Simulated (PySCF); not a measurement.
## Electronic structure of C4H7BO3 (SMILES O=CC1COBOC1) in real space

The calculation's input:

```
{"job": {"kind": "uv", "xc": "CAM-B3LYP", "basis": "def2-SVPD", "ip": true}, "charge": 0, "multiplicity": 1}
O      2.878191     0.067282    -0.943348
C      2.009761    -0.159994    -0.147281
C      0.535113    -0.019232    -0.425223
C     -0.245880    -1.243908     0.043274
O     -1.635502    -1.050286    -0.055819
B     -2.169802     0.197227     0.004552
O     -1.410359     1.310863     0.175585
C     -0.012640     1.216622     0.292878
H      2.259858    -0.485187     0.899276
H      0.412922     0.114276    -1.512163
H      0.014817    -1.477366     1.092566
H      0.017531    -2.125956    -0.561025
H     -3.362116     0.321845    -0.100912
H      0.430607     2.129794    -0.132612
H      0.261769     1.185273     1.363904
```

Run with:

```sh
OMP_NUM_THREADS=1 python probes_run.py task.json out
```

Geometry: PBE0-D3(BJ)/def2-SVP.

Theory: CAM-B3LYP/def2-SVPD, SCF density, gas phase (PySCF).

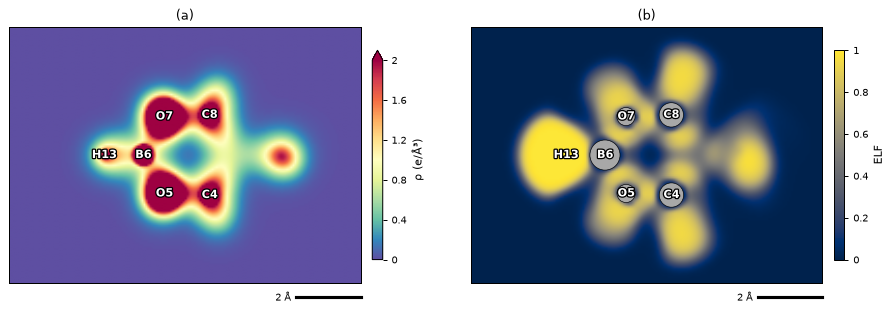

Figure 1. (a) electron density; (b) electron localisation function on the plane of atoms O7, B6 and H13. Grey discs cover the atomic cores in the ELF map.

What do the fields say about this system?

Answer. Atoms in the plane: C, O, B and H.
B–O (1.36 Å): ρ is about 2.1 e/Å³ halfway; the ELF peaks at about 0.90 between the atoms (a polar covalent bond).
B–H (1.20 Å): ρ at the midpoint is about 1.2 e/Å³; the ELF climbs to about 1 towards the hydrogen, as it does in any bond to H (a covalent bond by its length).
The ELF also peaks beside O5 and O7, away from the bonds: lone-pair regions.

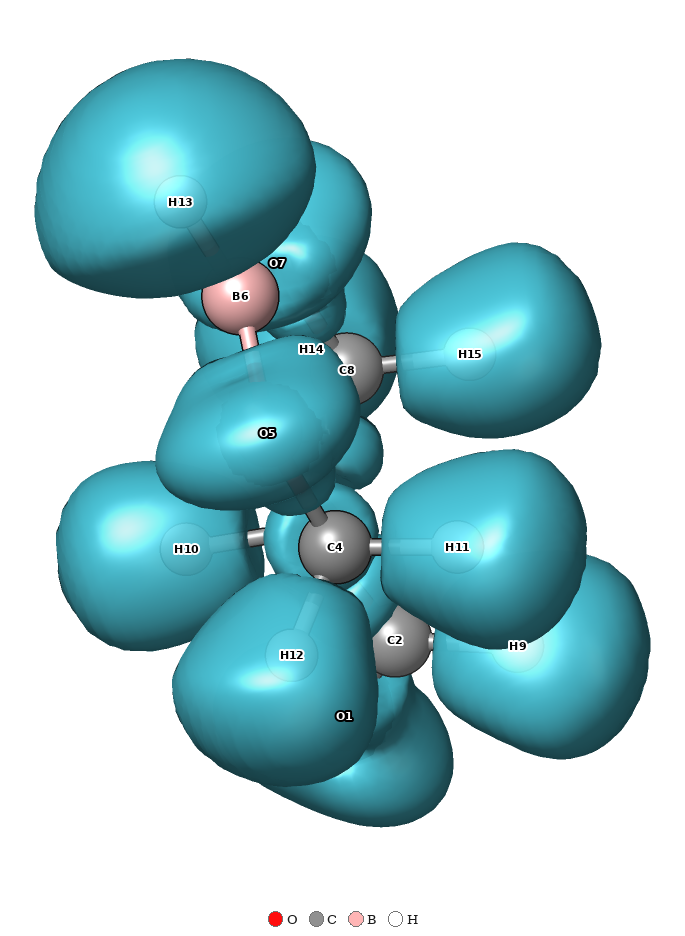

Figure 2. Isosurface of the electron localisation function at 0.75 (cyan), seen at an oblique angle. Core shells and regions of very low density are left out.

Identify the bonds, lone pairs and shells in this picture.

Answer. The surface consists of three regions between bonded C–C atoms (shared pairs), seven regions around hydrogen nuclei and three regions on O in which the atom's valence shell and bonds are merged.


C–O (1.20 Å): the ELF peaks at about 0.85 between the atoms; a short, multiple covalent bond.

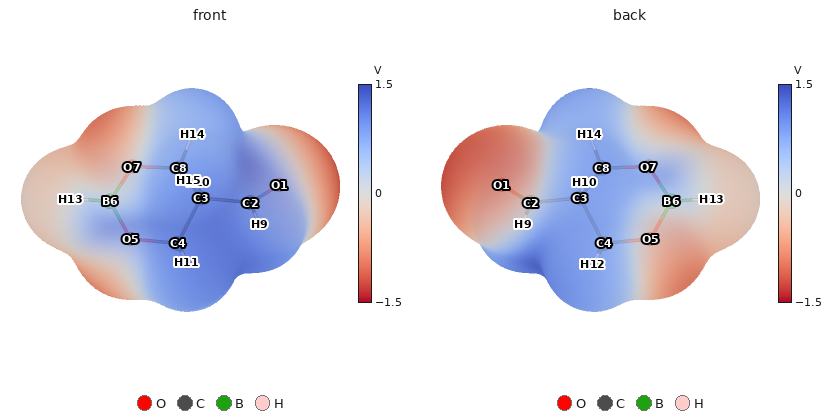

Figure 3. The electrostatic potential painted on the density surface at 0.001 e/bohr³, seen from the front and from behind; red is negative and blue positive.

Which sites attract a positive test charge, and which a negative one?

Answer. A positive charge is drawn to the negative regions and a negative charge to the positive ones. The most negative region (about −1.2 V) lies over O1, the most positive (about +1.3 V) over the C and H atoms. O1 is a likely acceptor of a hydrogen bond.

How polar is the molecule by this calculation?

Answer. Its dipole moment is 1.83 D.

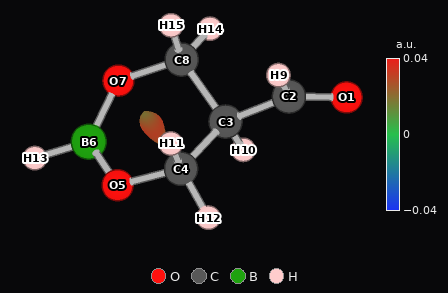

Figure 4. Non-covalent interaction (NCI) plot: the surface where the reduced density gradient is 0.5, for densities under 0.05 a.u., coloured by sign(λ₂)ρ; seen at a tilt.

What holds or crowds the atoms apart from the covalent bonds?

Answer. Inside the ring or cage of C3, C4, O5, B6, O7 and C8: steric crowding (red).

The TDDFT CAM-B3LYP/def2-SVPD run behind this (15 atoms in its input) took 15 min (wall time) on one thread of Intel Xeon at 2.5 GHz, with a peak memory of 1.1 GiB. The host was shared with other jobs.
